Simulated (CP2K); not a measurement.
# PM6 run of AlSiSbH4 (SMILES [AlH]1[SiH2][SbH]1)

What is the energy change on altering one bond length of AlSiSbH4 at PM6? 

The results are computed with CP2K 2026.2.

4 further runs of the same task are left out: 1 that didn't finish, 3 set aside as unsound or not needed.

## 1. The structure to begin with

The species is AlSiSbH4 (7 atoms), meant as a singlet with charge 0. SMILES: `[AlH]1[SiH2][SbH]1`. The shape comes from a force field and isn't a relaxed structure.

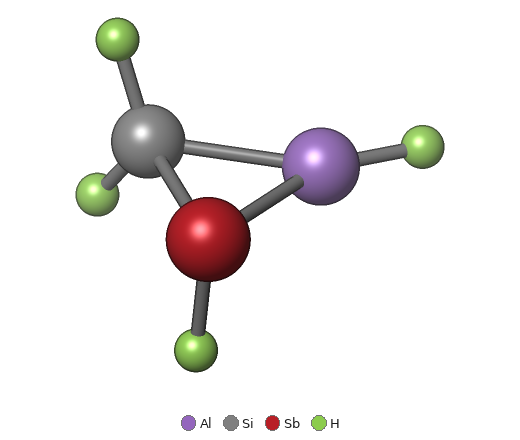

Viewed from a chosen angle; aluminium purple, silicon grey, antimony red, hydrogen green.

## 2. A single-point energy at PM6

File molecule.pdb:

```
HETATM    1 Al   MOL A   1      -1.079  -0.660  -0.742  1.00  0.00          AL
HETATM    2 Si   MOL A   1       0.268   1.027   0.271  1.00  0.00          SI
HETATM    3 Sb   MOL A   1       1.509  -0.914  -0.555  1.00  0.00          SB
HETATM    4 H    MOL A   1      -2.494  -1.142  -1.188  1.00  0.00           H
HETATM    5 H    MOL A   1       0.116   1.121   1.712  1.00  0.00           H
HETATM    6 H    MOL A   1       0.387   2.277  -0.526  1.00  0.00           H
HETATM    7 H    MOL A   1       1.354  -1.776   0.982  1.00  0.00           H
END
```

File job.inp:

```
&GLOBAL
   PROJECT_NAME job
   RUN_TYPE ENERGY
   PRINT_LEVEL MEDIUM
&END GLOBAL
&FORCE_EVAL
   METHOD Quickstep
   &DFT
      CHARGE 0
      MULTIPLICITY 1
      &QS
         METHOD PM6
         EPS_DEFAULT 1.0E-10
         &SE
            &COULOMB
               CUTOFF [angstrom] 50
               RC_RANGE [angstrom] 0
            &END COULOMB
            &EXCHANGE
               CUTOFF [angstrom] 50
               RC_RANGE [angstrom] 0
            &END EXCHANGE
         &END SE
      &END QS
      &POISSON
         PERIODIC NONE
         POISSON_SOLVER ANALYTIC
      &END POISSON
      &SCF
         SCF_GUESS ATOMIC
         EPS_SCF 1.0E-06
         MAX_SCF 30
         &OT ON
            MINIMIZER DIIS
            PRECONDITIONER FULL_ALL
         &END OT
         &OUTER_SCF
            EPS_SCF 1.0E-06
            MAX_SCF 10
         &END OUTER_SCF
      &END SCF
      &PRINT
         &MOMENTS
            PERIODIC F
            REFERENCE COM
            MAX_MOMENT 1
         &END MOMENTS
         &MO_CUBES
            NLUMO 5
            NHOMO -1
            WRITE_CUBE F
         &END MO_CUBES
         &HIRSHFELD OFF
         &END HIRSHFELD
      &END PRINT
   &END DFT
   &SUBSYS
      &CELL
         ABC [angstrom] 14 14.1 12.9
         PERIODIC NONE
      &END CELL
      &TOPOLOGY
         COORD_FILE_NAME molecule.pdb
         COORD_FILE_FORMAT PDB
         CONN_FILE_FORMAT OFF
         &CENTER_COORDINATES
         &END CENTER_COORDINATES
      &END TOPOLOGY
   &END SUBSYS
&END FORCE_EVAL
```

Launch:

```sh
$ OMP_NUM_THREADS=1 cp2k.psmp -i job.inp -o job.out
```

What it wrote:

```text
CP2K| version string:                                       CP2K version 2026.2
[...]
 GLOBAL| Method name                                                        CP2K
[...]
 GLOBAL| Run type                                                         ENERGY
[...]
                             - Atoms:                                          7
[...]
                             - Spherical basis functions:                     31
[...]
 Number of electrons:                                                         16
[...]
     1 OT DIIS     0.15E+00    0.0     0.25884208        -8.6348655545 -8.63E+00
[...]
     7 OT DIIS     0.15E+00    0.0     0.00000076       -11.2323299583 -2.87E-10
  *** SCF run converged in     7 steps ***
  Core-core repulsion energy [eV]:                            479.40505708531617
  Core Hamiltonian energy [eV]:                              -456.82258059148290
  Two-electron integral energy [eV]:                         -656.45943718636488
  Electronic energy [eV]:                                    -785.05229918466534
  Total energy [eV]:                                         -305.64724209934917
  Atomic reference energy [eV]:                               304.92212145007397
  Heat of formation [kcal/mol]:                               -16.72168074136302
[...]
 SE_DIPOLE| Moment [Debye]          0.11952996       1.97294450      -0.17193426
 SE_DIPOLE| Derivative [a.u.]       0.00000000       0.00000000       0.00000000
 *** WARNING in qs_scf_post_se.F:140 :: Printing of MO cube files not ***
 *** implemented for Semi-Empirical method.                           ***
 ENERGY| Total FORCE_EVAL ( QS ) energy [hartree]            -11.232329958320245
[...]
```

Run time: 0.8 s. Hardware: 1 thread of Arm Neoverse N1, shared host; peak memory 0.14 GiB.

## 3. The distorted shape

File molecule.pdb:

```
HETATM    1 Al   MOL A   1      -1.025  -0.358  -1.280  1.00  0.00          AL
HETATM    2 Si   MOL A   1       0.322   1.329  -0.267  1.00  0.00          SI
HETATM    3 Sb   MOL A   1       1.563  -0.612  -1.093  1.00  0.00          SB
HETATM    4 H    MOL A   1      -2.440  -0.841  -1.726  1.00  0.00           H
HETATM    5 H    MOL A   1       0.171   1.423   1.175  1.00  0.00           H
HETATM    6 H    MOL A   1       0.441   2.579  -1.064  1.00  0.00           H
HETATM    7 H    MOL A   1       1.354  -1.776   0.982  1.00  0.00           H
END
```

File qs.inp:

```
&GLOBAL
  PROJECT qs
  RUN_TYPE ENERGY
  PRINT_LEVEL MEDIUM
&END GLOBAL

&FORCE_EVAL
  METHOD QS
  &DFT
    &QS
      METHOD PM6
      EPS_DEFAULT 1.0E-10
      &SE
        &COULOMB
          CUTOFF [angstrom] 50
          RC_RANGE [angstrom] 0
        &END COULOMB
        &EXCHANGE
          CUTOFF [angstrom] 50
          RC_RANGE [angstrom] 0
        &END EXCHANGE
      &END SE
    &END QS
    &POISSON
      PERIODIC NONE
      POISSON_SOLVER ANALYTIC
    &END POISSON
    &SCF
      SCF_GUESS ATOMIC
      EPS_SCF 1.0E-06
      MAX_SCF 30
      &OT
        MINIMIZER DIIS
        PRECONDITIONER FULL_ALL
      &END OT
      &OUTER_SCF
        EPS_SCF 1.0E-06
        MAX_SCF 10
      &END OUTER_SCF
    &END SCF
    # extra output
    &PRINT
      &MOMENTS
        PERIODIC F
        REFERENCE COM
        MAX_MOMENT 1
      &END MOMENTS
      &MO_CUBES
        NLUMO 5
        NHOMO -1
        WRITE_CUBE F
      &END MO_CUBES
      &HIRSHFELD OFF
      &END HIRSHFELD
    &END PRINT
  &END DFT
  # atoms, cell and kinds
  &SUBSYS
    &CELL
      ABC 14 14.4 12.9
      PERIODIC NONE
    &END CELL
    &TOPOLOGY
      COORD_FILE_NAME molecule.pdb
      COORD_FILE_FORMAT PDB
      CONN_FILE_FORMAT OFF
      &CENTER_COORDINATES
      &END CENTER_COORDINATES
    &END TOPOLOGY
  &END SUBSYS
&END FORCE_EVAL
```

Launch:

```sh
$ OMP_NUM_THREADS=1 cp2k.psmp -i qs.inp > qs.out 2>&1
```

What it wrote:

```text
CP2K| version string:                                       CP2K version 2026.2
[...]
 GLOBAL| Method name                                                        CP2K
[...]
 GLOBAL| Run type                                                         ENERGY
[...]
                             - Atoms:                                          7
[...]
                             - Spherical basis functions:                     31
[...]
 Number of electrons:                                                         16
[...]
     1 OT DIIS     0.15E+00    0.0     0.24979392        -8.6904416726 -8.69E+00
[...]
     7 OT DIIS     0.15E+00    0.0     0.00000088       -11.1642708952 -3.52E-10
  *** SCF run converged in     7 steps ***
  Core-core repulsion energy [eV]:                            466.80486541370232
  Core Hamiltonian energy [eV]:                              -455.59104280483598
  Two-electron integral energy [eV]:                         -630.01816683548407
  Electronic energy [eV]:                                    -770.60012622257807
  Total energy [eV]:                                         -303.79526080887570
  Atomic reference energy [eV]:                               304.92212145007397
  Heat of formation [kcal/mol]:                                25.98602577510550
[...]
 SE_DIPOLE| Moment [Debye]          0.19748893       1.81267634      -0.19898073
 SE_DIPOLE| Derivative [a.u.]       0.00000000       0.00000000       0.00000000
 *** WARNING in qs_scf_post_se.F:140 :: Printing of MO cube files not ***
 *** implemented for Semi-Empirical method.                           ***
 ENERGY| Total FORCE_EVAL ( QS ) energy [hartree]            -11.164270895237085
[...]
```

It took 0.8 s on 1 thread of Arm Neoverse N1, shared host; peak memory 0.14 GiB.

## 4. Outcome

At PM6:

| quantity | value |
| --- | --- |
| first shape: total energy | -11.23233 Eh |
| first shape: dipole moment | 1.98 D |
| first shape: heat of formation | -16.7 kcal/mol |
| distorted shape: total energy | -11.16427 Eh |
| distorted shape: dipole moment | 1.83 D |
| distorted shape: heat of formation | 26.0 kcal/mol |
| energy change with the Sb3–H7 bond stretched from 1.769 to 2.388 Å | 1.852 eV |

With the Sb3–H7 bond stretched from 1.769 to 2.388 Å the energy rises by 1.85 eV (179 kJ/mol). The first shape isn't relaxed at this level, so the change isn't measured from a minimum.
